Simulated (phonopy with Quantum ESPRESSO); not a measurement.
# Vibrational modes of ZrSeS

A single layer of ZrSeS with a hexagonal cell, 3.0 Å from its lowest to its highest nuclei, with a = 3.655 Å in the plane. Drawn are three of the zone-centre modes. The arrows give direction and relative size of each atom's displacement. Modes computed with LDA in Quantum ESPRESSO and phonopy by finite displacements in a 1 × 1 × 1 supercell (9 × 9 × 1 k-points for the unit cell).

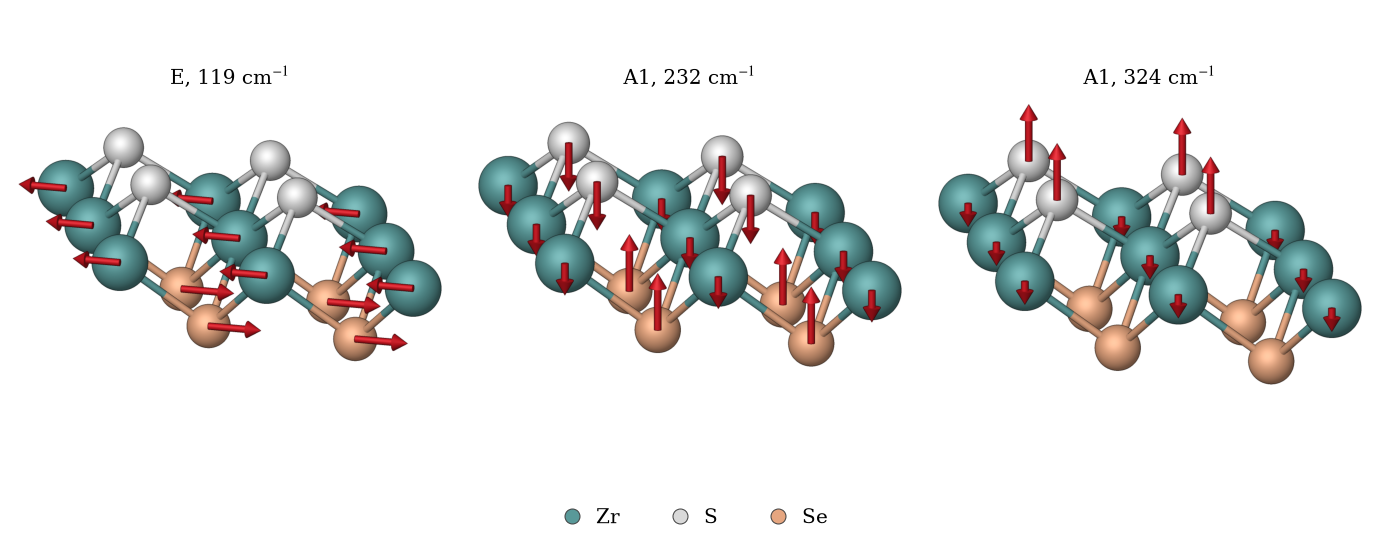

- The E mode at 119 cm⁻¹ is twofold, so the motion can also point elsewhere; in it Se has 52 % of the kinetic energy.
- The A1 mode at 232 cm⁻¹: Se has 60 % of the kinetic energy.
- The A1 mode at 324 cm⁻¹: S has 66 % of the kinetic energy.

The run (Quantum ESPRESSO, forces on displaced supercells, LDA, ZrSeS, 3 atoms, k-mesh 9×9×1, supercell 1×1×1) took 8.7 min on 2 threads of Arm Neoverse V1, shared host.

[This study's Quantum ESPRESSO runs used version 7.5.]
